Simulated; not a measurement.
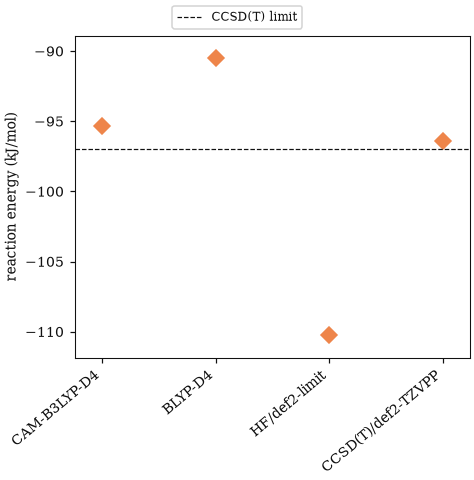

Electronic reaction energy of CH₇BFNSi (C[SiH2]B(N)F) + HBr (Br) → BNH₂BrF (NB(F)Br) + CH₆Si (C[SiH3]) (SMILES in brackets) at several levels (functionals in def2-TZVPP unless a basis is named), isolated molecules at PBE0-D4 triple-zeta geometries, minima by their frequencies, no zero-point or thermal terms. The line is frozen-core CCSD(T) at the basis limit (MP2 extrapolated from triple and quadruple zeta, plus CCSD(T) less MP2 in a smaller set). The distance of CCSD(T)/def2-TZVPP to the limit includes basis error.

Q: What range do the values span, the line included?

A: From −110.3 kJ/mol (HF/def2-limit) to −90.5 kJ/mol (BLYP-D4).

Q: Give the values.

A:
| level | kJ/mol | less CCSD(T) limit |
| --- | --- | --- |
| CAM-B3LYP-D4 | −95.4 | 1.6 |
| BLYP-D4 | −90.5 | 6.5 |
| HF/def2-limit | −110.3 | −13.3 |
| CCSD(T)/def2-TZVPP | −96.4 | 0.6 |
| CCSD(T) limit | −97.0 | 0.0 |

Caveats: no scalar relativity up to krypton; outer-core shells are correlated without core-valence functions, which makes the correlated values less sure; one conformer of each flexible molecule.
